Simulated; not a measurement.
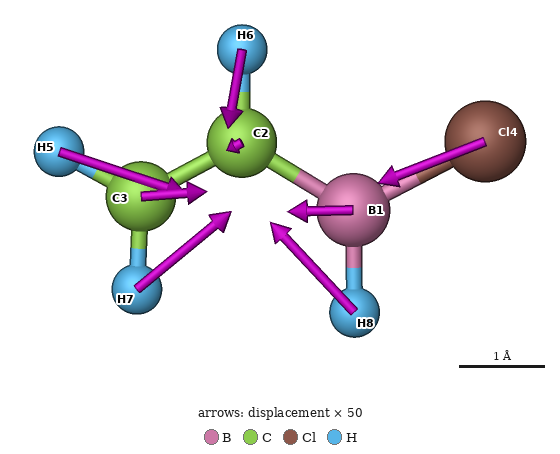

This is a relaxation of C2H4BCl. The starting structure is drawn; purple arrows show the displacements, magnified 50 times. The two geometries are superimposed by the best rigid fit.

Style: ball-and-stick. Shown face on.



Computed with RKS PBE0-D4/def2-TZVP. (force threshold 0.005 eV/Å; at most 200 steps)

Question: What happened in the run?

Answer: After 4 geometry steps the energy has fallen by 3.57 kJ/mol. Largest force component: 0.59 eV/Å at the start, 0.0026 eV/Å at the end. The largest move after the best rigid fit is that of H5, 0.032 Å. By element the largest moves are H 0.032 Å, Cl 0.027 Å, C 0.016 Å, B 0.016 Å. Near-neighbour distances that change, for instance: B1–H8 1.216 → 1.194 Å, C2–C3 1.356 → 1.337 Å, C2–H6 1.105 → 1.088 Å, B1–Cl4 1.763 → 1.750 Å. The run took 18 s on 2 threads of Arm Neoverse V2, with other jobs on the host.
